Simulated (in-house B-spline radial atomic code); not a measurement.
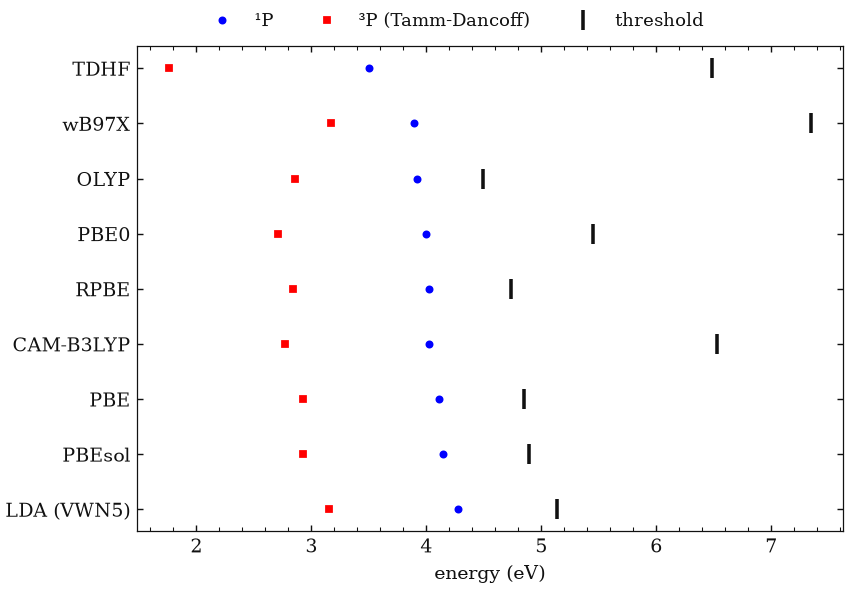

The closed-shell system Cn, [Rn] 5f14 6d10 7s2. All runs are linear response, non-relativistic, without spin-orbit coupling, computed with an in-house B-spline radial code. The plot shows the lowest ¹P (full response) and ³P (Tamm-Dancoff) excitations, 7s→7p, by CAM-B3LYP, LDA (VWN5), OLYP, PBE, PBE0, PBEsol, RPBE, TDHF and wB97X, with each method's ionisation threshold.

How do the methods compare?

The ¹P energy runs from 3.50 eV (TDHF) to 4.28 eV (LDA (VWN5)), the ³P energy from 1.76 eV (TDHF) to 3.17 eV (wB97X). The gap between the two (full singlet less Tamm-Dancoff triplet) is smallest for wB97X (0.715 eV) and largest for TDHF (1.74 eV). The thresholds spread from 4.49 eV to 7.35 eV. Relativity, absent here, matters at this nuclear charge.

Timing: 7 timed runs behind this took 6.1 to 12 s of wall time each (median 7.9 s), on one thread of Arm Neoverse N1. The hosts were shared with other jobs, which can slow a run.
